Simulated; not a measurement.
# Run report: EuNi₃, single-point calculation

The run: single-point calculation of EuNi₃ (Pm-3m, 4 atoms in the cell). Method and program: DFT PBE+U, scalar-relativistic, plane waves, PAW, Ueff = 6 eV on Eu f, spin-polarised.

The structure was built on a prototype by a generator; it need not be a known phase. It belongs to a series of runs on one base structure; here: ferrimagnetic in the cell, signs +---. Figures and captions count atoms from 1; the log counts them from 0 in places.

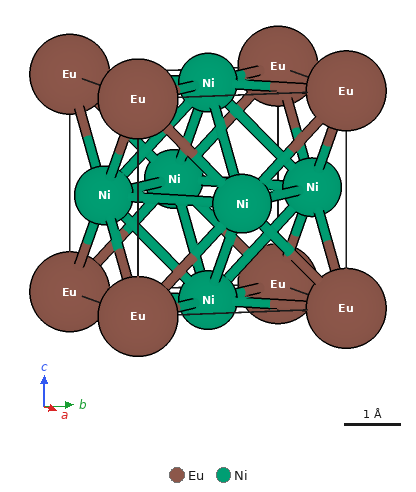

Figure 1. The structure as given in the input (ball-and-stick view of the cell of the calculation, seen slightly off an axis). An atom can appear more than once, as a periodic image. Near neighbours in the periodic cell (some may lie outside the picture): Eu has 12 Ni at 2.80 Å; Ni has 4 Eu at 2.80 Å and 8 Ni at 2.80 Å.

### Input
```yaml
crystal:
  lattice:
    - [3.9570834751, 0.0, 0.0]
    - [0.0, 3.9570834751, 0.0]
    - [0.0, 0.0, 3.9570834751]
  atoms:
    - { symbol: Eu, position: [0.0, 0.0, 0.0], spin: 7.0 }
    - { symbol: Ni, position: [0.0, 0.5, 0.5], spin: -0.8 }
    - { symbol: Ni, position: [0.5, 0.5, 0.0], spin: -0.8 }
    - { symbol: Ni, position: [0.5, 0.0, 0.5], spin: -0.8 }
basis:
  ecutwfc: 420
  ecutrho_ratio: 4
kpoints:
  mp_grid: { grid: [8, 8, 8] }
hamiltonian:
  xc: pbe
  hubbard: { sites: [{ species: Eu, l: f, u_eff: 6.0 }] }
scf:
  occupations: { method: gaussian, width: 0.05 }
  lower_state_search: "off"
output:
  forces: true
  stress: true
  eigenvalues: true
  populations: true
  hubbard: { sites: [{ species: Eu, l: f }] }
  write_density: true
  write_potential: true
  elf: true
  volumetric_format: npy
magnetization:
  spin_polarized: true
checkpoint:
  read: start.run
  write: ck
  compress: false
  write_wavefunctions: false
  write_every: 100000
```

Hardware: 2 threads of Arm Neoverse V1, 24 GiB of memory available, shared host.

Launched with:
```bash
dft run input.yaml --threads 2 --pin off --max-ram 2662MiB --backend cpu --events-out ev --progress --plain --runs-dir out
```

### Output
```
Eu: projections on atomic orbitals take those of the free atom [Kr 4d10] 4f7 5s2 5p6 5d0 6s2, of charge +0.00 (hamiltonian.pseudopotentials.projection_atoms); the dataset's partial waves leave at most 1.0e-3 of an orbital's norm unspanned inside its sphere
Ni: projections on atomic orbitals take those of the free atom [Ne] 3s2 3p6 3d8 4s2, of charge +0.00 (hamiltonian.pseudopotentials.projection_atoms); the dataset's partial waves leave at most 1.6e-6 of an orbital's norm unspanned inside its sphere
Engine: dft, aarch64-unknown-linux-gnu
Pseudopotentials: kind: paw
Pseudopotential: Eu, paw, valence charge 17, recommended cutoff 420 eV (normal), Eu.paw
Pseudopotential: Ni, paw, valence charge 18, recommended cutoff 420 eV (normal), Ni.paw
Functional definition: PBE
  parameter kappa = 0.804
  parameter beta = 0.06672455060314922
  exchange = pbe_x(kappa = kappa, mu = beta*pi^2/3)
  correlation = pbe_c(beta = beta)
Crystal: 4 atoms, lattice volume = 61.962 Å³
Basis set: ecut = 420 eV, 1213 PW (Γ), exchange–correlation on 54×54×54 points (8 copies of the dense FFT grid, shifted against one another)
Bands: 49, of which v1, the nominal top of the filled ones, is band 36 counted from 1 (35 counted from 0)
Symmetry: 48 space group operations
Space group: Pm-3m (ITA 221), of the structure as read, at distance tolerance 4.0e-5 Å
Magnetic group: BNS 221.92 (UNI 1594), of the structure as read, at distance tolerance 4.0e-5 Å
k-points: 35 of 512
Non-local potential: Eu, projectors of the file, l = 0: 3, l = 1: 2, l = 2: 2, l = 3: 3
Non-local potential: Ni, projectors of the file, l = 0: 3, l = 1: 2, l = 2: 3, l = 3: 1
PAW form: soft (Blöchl's): semilocal exchange-correlation on the pseudo side does not see the compensation charge
PAW one-centre angular grid: Eu, 590 points (default); XC on 64 Gauss nodes
PAW one-centre angular grid: Ni, 590 points (default); XC on 64 Gauss nodes
Initial density: read from a saved state, or passed on in memory by an earlier SCF of this step, an earlier step, the calling program or the single point that the run made first
Stability of the state it starts from, as read at its close in the collinear treatment: not read negative (Ritz values of 1 − χ₀K, real part plus size of imaginary part, from 0.51 to 0.80, by its mixing steps under the symmetry group of the SCF that read it); its run was given moments
Starting moments: Σ|m| = 9.4 μB on 4 of 4 sites; this step starts from the density that it was given
Initial wavefunctions: pseudopotential atomic-orbital guess
Functional: x = pbe(κ = 0.804, μ = 0.2195149727645171), c = pbe(β = 0.06672455060314922)
iter 1 solved again at ethr=1.26e-5 eV; its pass at ethr=3.10e-3 eV (dr2=8.93e-3 eV) is discarded
SCF iter   1: F=—  HF=-26284.199576 eV  |F-HF|=—  |Δ(HF+E_count)|=         —  Δρ=6.65e-3 (↑6.65e-3 ↓2.28e-3)  dr2=9.17e-3  dr2_m=1.05e-2  M=5.922 μB ∫|m|=8.498 μB  β_m=0.30  ethr=1.26e-5  ⟨swp⟩=2.5  Hψ=19757  notcnv=0
preconditioner: auto → Kerker (q_TF=auto, 2.791 Å⁻¹)  [metal: Δε(μ)=0.010 eV  Ē_g=9.999 eV  σ=0.050 eV  W_gap=0.12  n_scr=26 (ndim 8)  ℏωp=31.6 eV  f_vac=0.000  D(μ)=5.91/eV (n_scr^D=80)]
spin=Collinear: Kerker preconditioning applied to the charge; magnetization (m = ρ↑ − ρ↓) channel mixes plain (no charge-response kernel on spin).
SCF iter   2: F=—  HF=-26284.199626 eV  |F-HF|=—  |Δ(HF+E_count)|=   4.98e-5  Δρ=3.32e-3 (↑2.76e-3 ↓3.32e-3)  dr2=1.05e-3  dr2_m=4.74e-3  M=5.922 μB ∫|m|=8.489 μB  β_m=0.42  ethr=1.26e-5  ⟨swp⟩=2.1  Hψ=5259  notcnv=0
SCF iter   3: F=—  HF=-26284.200403 eV  |F-HF|=—  |Δ(HF+E_count)|=   7.77e-4  Δρ=3.76e-3 (↑3.76e-3 ↓1.09e-3)  dr2=3.95e-3  dr2_m=3.13e-3  M=5.922 μB ∫|m|=8.522 μB  β_m=0.60  ethr=1.48e-6  ⟨swp⟩=2.4  Hψ=6290  notcnv=0
SCF iter   4: F=—  HF=-26284.200835 eV  |F-HF|=—  |Δ(HF+E_count)|=   4.32e-4  Δρ=1.54e-3 (↑1.54e-3 ↓1.05e-4)  dr2=1.19e-3  dr2_m=3.36e-4  M=5.922 μB ∫|m|=8.516 μB  β_m=0.47  ethr=1.48e-6  ⟨swp⟩=2.0  Hψ=5923  notcnv=0
SCF iter   5: F=—  HF=-26284.200492 eV  |F-HF|=—  |Δ(HF+E_count)|=   3.43e-4  Δρ=2.93e-4 (↑1.75e-4 ↓2.93e-4)  dr2=2.73e-5  dr2_m=1.87e-5  M=5.922 μB ∫|m|=8.529 μB  β_m=0.74  ethr=1.48e-6  ⟨swp⟩=2.0  Hψ=5636  notcnv=0
SCF iter   6: F=—  HF=-26284.200513 eV  |F-HF|=—  |Δ(HF+E_count)|=   2.09e-5  Δρ=5.08e-5 (↑5.08e-5 ↓4.74e-5)  dr2=6.33e-7  dr2_m=1.23e-6  M=5.922 μB ∫|m|=8.537 μB  β_m=0.85  ethr=3.85e-8  ⟨swp⟩=2.0  Hψ=5515  notcnv=0
SCF iter   7: F=—  HF=-26284.200514 eV  |F-HF|=—  |Δ(HF+E_count)|=   1.08e-6  Δρ=4.87e-5 (↑4.87e-5 ↓1.85e-5)  dr2=1.36e-6  dr2_m=2.03e-7  M=5.922 μB ∫|m|=8.538 μB  β_m=0.92  ethr=1.41e-10  ⟨swp⟩=11.1  Hψ=26934  notcnv=0
SCF iter   8: F=-26284.200514 eV  HF=-26284.200514 eV  |F-HF|=4.60e-8  |Δ(HF+E_count)|=   5.53e-8  Δρ=1.17e-5 (↑1.17e-5 ↓3.19e-6)  dr2=4.22e-8  dr2_m=2.80e-8  M=5.922 μB ∫|m|=8.538 μB  ethr=1.41e-10  ⟨swp⟩=7.9  Hψ=23101  notcnv=0
SCF 1 converged in 8 iterations: F = -26284.200514 eV  dr2 = 4.22e-8
  greatest PAW one-centre occupation: 1.001 electrons in one spin orbital (limit 2), on the Eu atom at site 0 (counted from 0), in its partial waves of l = 0
SCF converged after 8 iterations
Magnetization: 5.9219 μB (38.4610 up, 32.5390 down)
Absolute magnetization: 8.5398 μB (∫|ρ↑−ρ↓|, with the PAW one-centre terms)
Spin contamination: 1.0841 ħ² per cell (⟨S²⟩ above its minimum at these occupations)
Per-site moments (μB) at R_I (Å): [(6.770889605817248, 1.1542082305728312), (-0.40731575581063134, 1.1542082305728312), (-0.4073157558106323, 1.1542082305728312), (-0.40731575581063256, 1.1542082305728312)]
Free energy (F): -26284.200514 eV
Harris-Foulkes:  -26284.200514 eV  (|F-HF|=4.60e-8)
Internal energy: -26284.193365 eV  (E = F + TS)
E sigma→0 (E₀):  -26284.196939 eV
Entropy (-TS):   -0.007149 eV (-1.787 meV/atom)
Fermi energy:    15.172443 eV
--- Per-component energies (eV) ---
  E_band       = -905.220873
  E_kinetic    = 1209.950281
  E_local      = -13166.900626  (includes V_loc(G=0)·N_el)
  E_nonlocal   = 2395.130140
  E_hartree    = 5517.563007
  E_xc         = -431.143597
  E_vxc        = -530.161235  (∫ρ·V_xc dr)
  E_hubbard    = 0.428035  (on-site DFT+U / exact-exchange correction)
  E_vhub       = -19.877113  (the Hubbard potential's part of the band-sum identity)
  E_paw        = -11293.074890  (= ΣΔE_a)
  E_vpaw       = -1828.519258  (= ΣTr[D̂ρ^β])
  E_aug_tail   = 0.001597  (compensation charges beyond the density's cutoff)
  E_ewald      = -10516.147313
  E_smearing   = -0.007149  (= −TS)
  E_closure    = 0.000000  (closes the sum)
  Σ components = -26284.200514   (vs F -26284.200514, Δ=0.00e0)
--- Forces (eV/Å), atoms counted from 1 ---
  atom   1  Eu     0.00000000    -0.00000000     0.00000000
  atom   2  Ni     0.00000000     0.00000000     0.00000000
  atom   3  Ni     0.00000000    -0.00000000    -0.00000000
  atom   4  Ni    -0.00000000    -0.00000000    -0.00000000
  max |Σ_I F_I| component: 4.79e-29 eV/Å
--- Stress (GPa, compression-positive) ---
       -0.000655      -0.000000       0.000000
       -0.000000      -0.000655       0.000000
        0.000000       0.000000      -0.000655
  P = ⅓ Tr σ = -0.0007 GPa (-0.007 kbar)
--- Band table (eV; the first three rows and the last of 70) ---
  k-point 0 ↑: bands = ["-87.0687", "-87.0623", "-87.0623", "-47.5074", "-47.5074", "-47.5074", "-47.4920", "-47.4920", "-47.4920", "-47.4576", "-47.4576", "-47.4576", "-24.0695", "-2.9954", "-2.9954", "-2.9954", "8.6949", "11.9678", "11.9678", "12.7826", "12.9021", "12.9021", "12.9021", "14.0013", "14.0013", "14.0013", "14.0449", "14.0449", "14.0449", "14.1719", "14.2541", "14.2541", "14.2541", "14.8609", "14.8609", "15.1922", "15.4456", "15.4456", "15.4456", "18.1674", "18.1674", "18.8639", "18.8639", "18.8639", "21.8893", "21.8893", "21.8893", "25.0822", "25.7652"]
  k-point 1 ↑: bands = ["-87.0686", "-87.0627", "-87.0626", "-47.5065", "-47.5065", "-47.5061", "-47.4921", "-47.4921", "-47.4919", "-47.4589", "-47.4582", "-47.4582", "-24.0675", "-3.0496", "-2.9946", "-2.9946", "8.9057", "12.0665", "12.0751", "12.8148", "12.9337", "12.9647", "12.9647", "13.9385", "13.9385", "13.9629", "14.0385", "14.0454", "14.0454", "14.0658", "14.3331", "14.3626", "14.3626", "14.8250", "14.8938", "15.1565", "15.3242", "15.3242", "15.4457", "17.2223", "18.1294", "18.6885", "18.6885", "19.4688", "21.8655", "21.9245", "21.9245", "24.6399", "25.4730"]
  k-point 2 ↑: bands = ["-87.0681", "-87.0637", "-87.0632", "-47.5043", "-47.5043", "-47.5028", "-47.4927", "-47.4927", "-47.4916", "-47.4622", "-47.4596", "-47.4596", "-24.0625", "-3.1773", "-2.9927", "-2.9927", "9.4950", "12.2838", "12.3399", "12.8753", "13.0206", "13.1450", "13.1450", "13.8542", "13.8542", "13.8550", "13.9100", "14.0171", "14.0341", "14.0341", "14.4129", "14.5685", "14.5685", "14.7272", "14.9619", "15.0355", "15.0355", "15.0667", "15.4460", "15.9610", "18.0233", "18.1968", "18.1968", "20.1415", "21.8079", "22.3007", "22.3007", "23.3279", "25.8257"]
  k-point 34 ↓: bands = ["-87.6015", "-87.6015", "-87.6015", "-48.0899", "-48.0432", "-48.0432", "-48.0000", "-48.0000", "-48.0000", "-47.9666", "-47.9666", "-47.9666", "-20.9405", "-0.9826", "-0.9826", "-0.9826", "11.6971", "11.6971", "11.6971", "12.9756", "13.5341", "13.5341", "13.5341", "13.9692", "13.9692", "13.9692", "14.1356", "14.1356", "14.7133", "14.7133", "14.7133", "15.0919", "16.8520", "16.8520", "16.8520", "18.2820", "18.2820", "18.2820", "23.8035", "23.8035", "24.5892", "24.5892", "24.5892", "24.6189", "24.6189", "24.6189", "24.6979", "25.6927", "27.8405"]
Occupation matrices written to [file]
--- Löwdin populations: 4 sites ---
  site symbol       q [e]    m [muB]
     0     Eu     17.9180     7.1608
     1     Ni     17.5605    -0.4260
     2     Ni     17.5605    -0.4260
     3     Ni     17.5605    -0.4260
  spilling = 0.005642 (of n_electrons = 71.000000)
--- Occupation matrices: 1 shell (run DFT+U table (all-electron-ortho-atomic); ε = 8.29e-4) ---
  Eu0 f_4F: site group Oh (m-3m)
  Eu0 f_4F up     Tr n = 6.8831  λ = 0.979 0.979 0.979 0.984 0.988 0.988 0.988  [3× z3 0.33 (T1u 1.00) T1u(1.00) | xyz 1.00 (A2u 1.00) A2u(1.00) | 3× z(x2-y2) 0.33 (T2u 1.00) T2u(1.00)]
  Eu0 f_4F dn     Tr n = 0.0280  λ = 0.004 0.004 0.004 0.004 0.004 0.004 0.006  [6× z3 0.17 (T1u 0.50) T1u(0.50) | xyz 1.00 (A2u 1.00) A2u(1.00)]
  Tr n, λ and their labels are of the run-group-symmetrised matrices; stabiliser: 48 of 96 elements of G0×{1,Θ} (closed), max defect 3.9e-15 at τ = 1.8e-4
```

### File populations.tsv
```
# site	symbol	l	j	q_up	q_dn
# orbitals = lowdin
# n_electrons = 71.000000
# spilling = 0.005642
# projection_atom_Eu: [Kr 4d10] 4f7 5s2 5p6 5d0 6s2
# projection_atom_Ni: [Ne] 3s2 3p6 3d8 4s2
0	Eu	0_5S	-	0.966146	0.971343
0	Eu	0_6S	-	0.360510	0.333798
0	Eu	1_5P	-	2.981044	2.962301
0	Eu	2_5D	-	1.342152	1.078571
0	Eu	3_4F	-	6.889536	0.032587
1	Ni	0_3S	-	0.992499	0.992068
1	Ni	0_4S	-	0.349218	0.334784
1	Ni	1_3P	-	2.995284	2.994554
1	Ni	2_3D	-	4.230250	4.671814
2	Ni	0_3S	-	0.992499	0.992068
2	Ni	0_4S	-	0.349218	0.334784
2	Ni	1_3P	-	2.995284	2.994554
2	Ni	2_3D	-	4.230250	4.671814
3	Ni	0_3S	-	0.992499	0.992068
3	Ni	0_4S	-	0.349218	0.334784
3	Ni	1_3P	-	2.995284	2.994554
3	Ni	2_3D	-	4.230250	4.671814
```

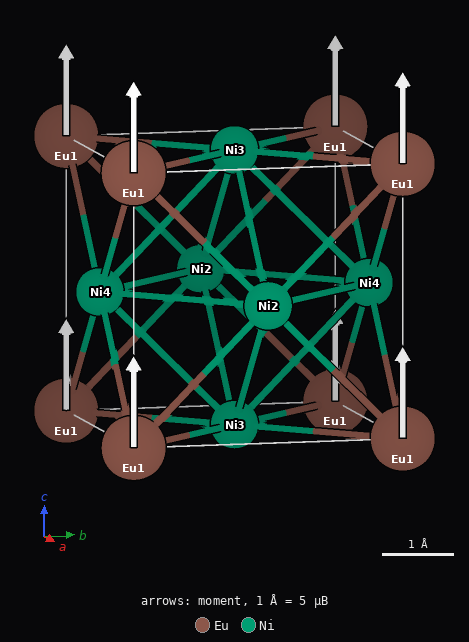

Figure 2. Magnetic moments of the sites as white arrows (ball-and-stick view of the cell of the calculation, seen slightly off an axis; atoms are numbered from 1 in the order of the input); small moments hardly show. The run is collinear, so the axis drawn is arbitrary. Site moments: Eu1 (6.77 μB); all 3 Ni atoms (−0.41 μB). They are counted near the atoms and needn't add up to the moment of the cell.

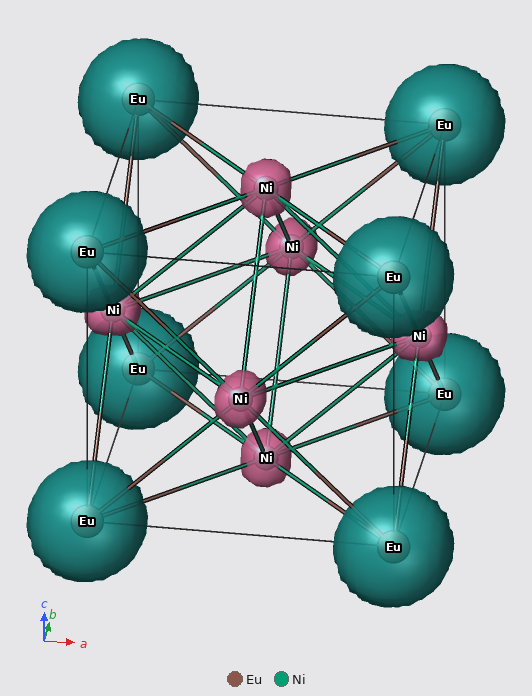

Figure 3. Isosurfaces of the magnetisation density (up minus down) at +0.6 (teal) and −0.6 e/Å³ (pink), seen at an oblique angle. Sticks mark near contacts. The outline is the cell set on symmetry axes of the magnetic structure. The cell of the calculation (4 atoms) carries 5.9 μB net. Core electrons are frozen (PAW), so the fields are smoothed inside the atomic spheres.

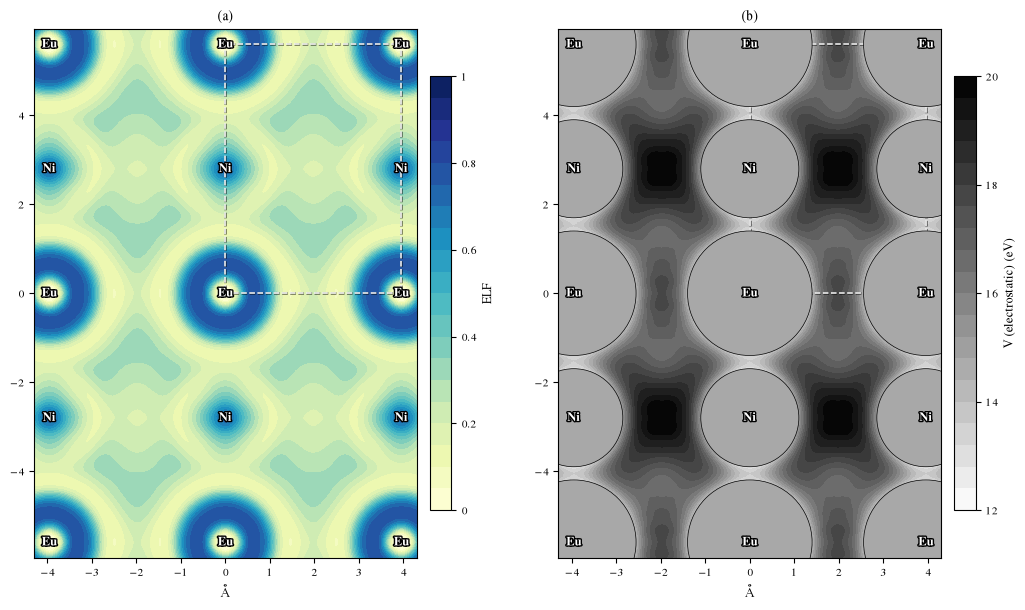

Figure 4. (a) electron localisation function; (b) electrostatic potential (local pseudopotential plus Hartree) felt by an electron on the (110) plane of the conventional cell of the magnetic structure. Grey discs, where drawn, cover atomic cores. Atoms in the plane: Eu and Ni. Eu–Ni (2.80 Å): the ELF is about 0.10 at the midpoint (no localised pair between them). The strong features right at Eu and Ni lie inside the PAW spheres (semicore, d or f shells) and say nothing about bonding. Outside the cores the potential energy rises away from the atoms and is highest about 1.8 Å from the nearest atoms; outside the discs it spans about 7 eV, and its zero is arbitrary.

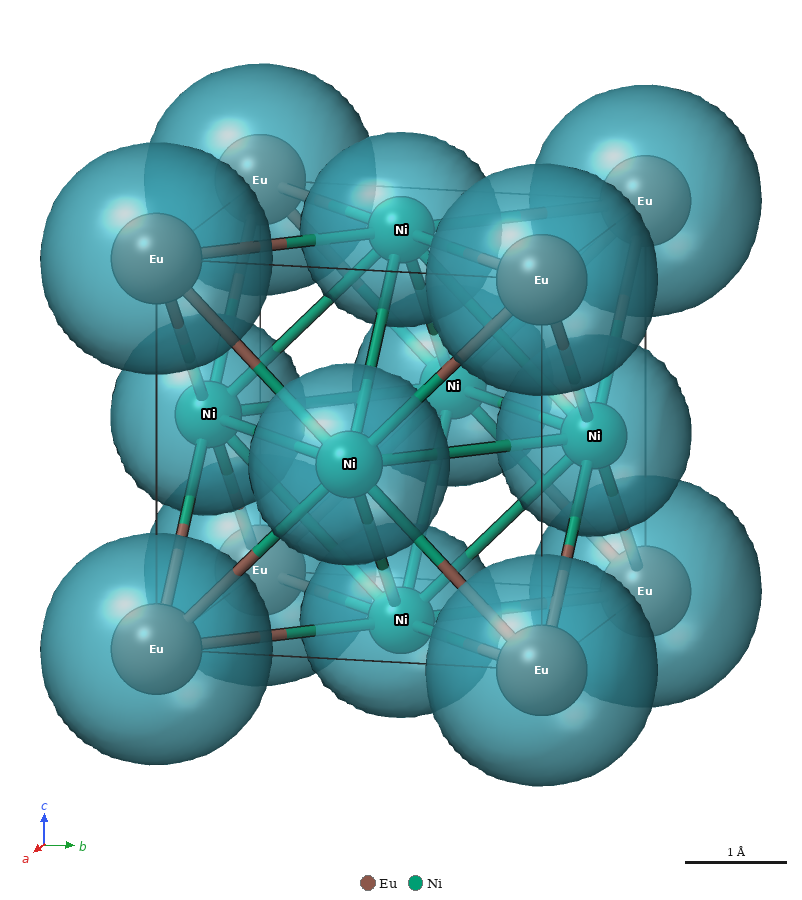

Figure 5. Isosurface of the valence charge density (pseudo) at 0.4 e/Å³ (cyan), seen slightly off an axis. Sticks mark near contacts. The outline is the cell set on symmetry axes of the magnetic structure. At this value the density breaks into separate islands; it holds about 85 % of the electrons treated as valence (semicore included). It is pinched off along the Eu–Ni (2.80 Å) and Ni–Ni (2.80 Å) contacts. On the grid the lowest density along these lines, outside the cores, is 0.22 e/Å³ (Eu–Ni, 2.80 Å) and 0.21 e/Å³ (Ni–Ni, 2.80 Å).

### Results in brief

| quantity | value |
| --- | --- |
| outcome | converged |
| space group (tolerance 0.01 Å) | Pm-3m (221) |
| electrons treated | 71 |
| free energy | −26284.2005 eV |
| Fermi energy | 15.172 eV |
| gap on the k-point mesh | none (metallic) |
| net moment of the cell | 5.92 μB |
| integrated absolute moment | 8.54 μB |
| pressure | 0.00 GPa |
| largest force (length of the vector) | under 0.001 eV/Å |
| wall time | 12 s (CPU time 24 s) |
| peak memory | 0.53 GiB |

### Notes

DFT+U on an f shell has many self-consistent states, and spin–orbit coupling is left out here.
